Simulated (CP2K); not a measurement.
# F3Ti (SMILES [F][Ti]([F])[F]): GFN2-xTB

What is the vertical ionisation energy of F3Ti at GFN2-xTB? 

The results are computed with CP2K 2026.2.

## (1) Starting point

F3Ti: 4 atoms, total charge 0, spin state doublet. As SMILES, `[F][Ti]([F])[F]`. The shape comes from GFN2-xTB, which is rough for such elements, and wasn't checked as a minimum.

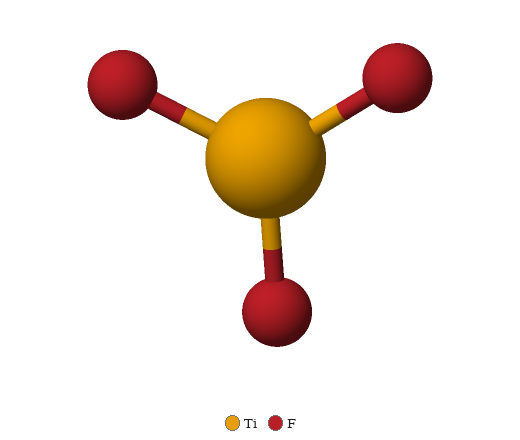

Viewed from a chosen angle; titanium amber, fluorine red.

## (2) A single-point energy at GFN2-xTB

qs.inp reads:

```
&GLOBAL
  PROJECT_NAME qs
  RUN_TYPE ENERGY
  PRINT_LEVEL MEDIUM
&END GLOBAL

&FORCE_EVAL
  METHOD QUICKSTEP
  &DFT
    MULTIPLICITY 2
    LSD T
    &QS
      METHOD XTB
      EPS_DEFAULT 1.0E-10
      &XTB
        GFN_TYPE TBLITE
        &TBLITE
          METHOD GFN2
        &END TBLITE
        CHECK_ATOMIC_CHARGES F
      &END XTB
    &END QS
    &POISSON
      PERIODIC NONE
      POISSON_SOLVER ANALYTIC
    &END POISSON
    &SCF
      SCF_GUESS ATOMIC
      EPS_SCF 1.0E-06
      MAX_SCF 150
      ADDED_MOS 4
      &DIAGONALIZATION
        ALGORITHM STANDARD
      &END DIAGONALIZATION
      &MIXING
        METHOD DIRECT_P_MIXING
        ALPHA 0.4
      &END MIXING
      &SMEAR ON
        METHOD FERMI_DIRAC
        ELECTRONIC_TEMPERATURE [K] 300
      &END SMEAR
    &END SCF
    &PRINT
      &MOMENTS
        PERIODIC F
        REFERENCE COM
        MAX_MOMENT 1
      &END MOMENTS
      &MO ON
        ENERGIES T
        OCCUPATION_NUMBERS T
        NDIGITS 6
        &EACH
          QS_SCF 0
        &END EACH
        ADD_LAST NUMERIC
      &END MO
      &HIRSHFELD OFF
      &END HIRSHFELD
    &END PRINT
  &END DFT
  # structure
  &SUBSYS
    &CELL
      ABC 18.6 18.9 16
      PERIODIC NONE
    &END CELL
    &COORD
      Ti     0.000040     0.000040    -0.000230
      F      1.692990    -0.024400     0.011610
      F     -0.825510     1.478230    -0.015120
      F     -0.867520    -1.453870     0.003740
    &END COORD
    &TOPOLOGY
      &CENTER_COORDINATES
      &END CENTER_COORDINATES
    &END TOPOLOGY
  &END SUBSYS
&END FORCE_EVAL
```

Command:

```bash
$ OMP_NUM_THREADS=1 cp2k.psmp qs.inp > qs.out
```

Log:

```text
CP2K| version string:                                       CP2K version 2026.2
 CP2K| Input file name                                                    qs.inp

 GLOBAL| Basis set file name                                           BASIS_SET
 GLOBAL| Potential file name                                           POTENTIAL
 GLOBAL| Coordinate file name                                      __STD_INPUT__
 GLOBAL| Method name                                                        CP2K
 GLOBAL| Project name                                                         qs
 GLOBAL| Run type                                                         ENERGY
 GLOBAL| FFT library                                                       FFTW3
 GLOBAL| Diagonalization library                                       ScaLAPACK
 GLOBAL| Global print level                                               MEDIUM
 GLOBAL| Total number of message passing processes                             1
 GLOBAL| Number of threads for this process                                    1
 GLOBAL| CPU model name                          Intel(R) Xeon(R) Platinum 8488C

[... 48 lines left out ...]
 xTB| tblite SCC mixer min weight:                                     1.000E+00
[... 1 line left out ...]
 xTB| tblite SCC mixer weight factor:                                  1.000E-02
[... 125 lines left out ...]
  *** SCF run converged in    11 steps ***
[... 2 lines left out ...]
  Repulsive potential energy:                                   0.04074051344240
[... 1 line left out ...]
  Self-consistent dispersion energy:                           -0.00139684279823
[... 2 lines left out ...]
  Electronic entropic energy:                                  -0.00011111114767
[... 2 lines left out ...]
  Total energy:                                               -15.99125337694571
[... 11 lines left out ...]
 TB_DIPOLE| Dipole type                                             non-periodic
[... 1 line left out ...]
 TB_DIPOLE| Moment [a.u.]           0.00005336       0.00003781      -0.00062442
[... 1 line left out ...]
 TB_DIPOLE| Derivative [a.u.]       0.00000000       0.00000000       0.00000000
[... 56 lines left out ...]
 -------------------------------------------------------------------------------
```

Wall time 1.2 s (1 thread of Intel Xeon Platinum 8488C (Sapphire Rapids), shared host); peak memory 0.19 GiB.

## (3) The singlet cation at the same level

run.inp reads:

```
&GLOBAL
  PROJECT run
  RUN_TYPE ENERGY
  PRINT_LEVEL MEDIUM
&END

&FORCE_EVAL
  METHOD Quickstep
  &DFT
    CHARGE 1
    &QS
      METHOD XTB
      EPS_DEFAULT 1.0E-10
      &XTB
        GFN_TYPE TBLITE
        &TBLITE
          METHOD GFN2
        &END
        CHECK_ATOMIC_CHARGES F
      &END
    &END
    &POISSON
      PERIODIC NONE
      POISSON_SOLVER ANALYTIC
    &END
    &SCF
      SCF_GUESS ATOMIC
      EPS_SCF 1.0E-06
      MAX_SCF 150
      ADDED_MOS 4
      &DIAGONALIZATION
        ALGORITHM STANDARD
      &END
      &MIXING
        METHOD DIRECT_P_MIXING
        ALPHA 0.4
      &END
      &SMEAR ON
        METHOD FERMI_DIRAC
        ELECTRONIC_TEMPERATURE [K] 300
      &END
    &END
    &PRINT
      &MOMENTS
        PERIODIC F
        REFERENCE COM
        MAX_MOMENT 1
      &END
      &MO ON
        ENERGIES T
        OCCUPATION_NUMBERS T
        NDIGITS 6
        &EACH
          QS_SCF 0
        &END
        ADD_LAST NUMERIC
      &END
      &HIRSHFELD OFF
      &END
    &END
  &END
  &SUBSYS
    &CELL
      ABC 18.6 18.9 16
      PERIODIC NONE
    &END
    &COORD
      Ti     0.000040     0.000040    -0.000230
      F      1.692990    -0.024400     0.011610
      F     -0.825510     1.478230    -0.015120
      F     -0.867520    -1.453870     0.003740
    &END
    &TOPOLOGY
      &CENTER_COORDINATES
      &END
    &END
  &END
&END
```

Command:

```bash
$ OMP_NUM_THREADS=1 cp2k.psmp -i run.inp -o run.out
```

Log:

```text
CP2K| version string:                                       CP2K version 2026.2
 CP2K| Input file name                                                   run.inp

 GLOBAL| Basis set file name                                           BASIS_SET
 GLOBAL| Potential file name                                           POTENTIAL
 GLOBAL| Coordinate file name                                      __STD_INPUT__
 GLOBAL| Method name                                                        CP2K
 GLOBAL| Project name                                                        run
 GLOBAL| Run type                                                         ENERGY
 GLOBAL| FFT library                                                       FFTW3
 GLOBAL| Diagonalization library                                       ScaLAPACK
 GLOBAL| Global print level                                               MEDIUM
 GLOBAL| Total number of message passing processes                             1
 GLOBAL| Number of threads for this process                                    1
 GLOBAL| CPU model name                          Intel(R) Xeon(R) Platinum 8488C

[... 48 lines left out ...]
 xTB| tblite SCC mixer min weight:                                     1.000E+00
[... 1 line left out ...]
 xTB| tblite SCC mixer weight factor:                                  1.000E-02
[... 124 lines left out ...]
  *** SCF run converged in    18 steps ***
[... 2 lines left out ...]
  Repulsive potential energy:                                   0.04074051344240
[... 1 line left out ...]
  Self-consistent dispersion energy:                           -0.00121275943100
[... 2 lines left out ...]
  Electronic entropic energy:                                  -0.00000000000000
[... 2 lines left out ...]
  Total energy:                                               -15.28764226283753
[... 11 lines left out ...]
 TB_DIPOLE| Dipole type                                             non-periodic
[... 1 line left out ...]
 TB_DIPOLE| Moment [a.u.]           0.00009296       0.00009467      -0.00057837
[... 1 line left out ...]
 TB_DIPOLE| Derivative [a.u.]       0.00000000       0.00000000       0.00000000
[... 46 lines left out ...]
 -------------------------------------------------------------------------------
```

Run time: 1.2 s. Hardware: 1 thread of Intel Xeon Platinum 8488C (Sapphire Rapids), shared host; peak memory 0.19 GiB.

## (4) Summary of results

At GFN2-xTB:

| quantity | value |
| --- | --- |
| doublet F3Ti: total energy | -15.99125 Eh |
| doublet F3Ti: dipole moment (from atomic charges alone) | 0.00 D |
| doublet F3Ti: HOMO energy (highest over α and β) | -9.45 eV |
| doublet F3Ti: LUMO energy (lowest over α and β) | -9.21 eV |
| singlet cation: total energy | -15.28764 Eh |
| singlet cation: HOMO energy | -21.85 eV |
| singlet cation: LUMO energy | -15.51 eV |
| singlet cation: HOMO–LUMO gap | 6.33 eV |
| vertical ionisation energy (to the singlet cation) | 19.146 eV |

In words: The vertical ionisation energy comes to 19.15 eV (1847 kJ/mol). xTB total energies overstate such differences by several eV unless an empirical shift is taken off; none is applied here. Mulliken charges (doublet F3Ti) run from -0.36 on F2 to +1.08 on Ti1. Mulliken charges (singlet cation) run from -0.15 on F2 to +1.45 on Ti1.
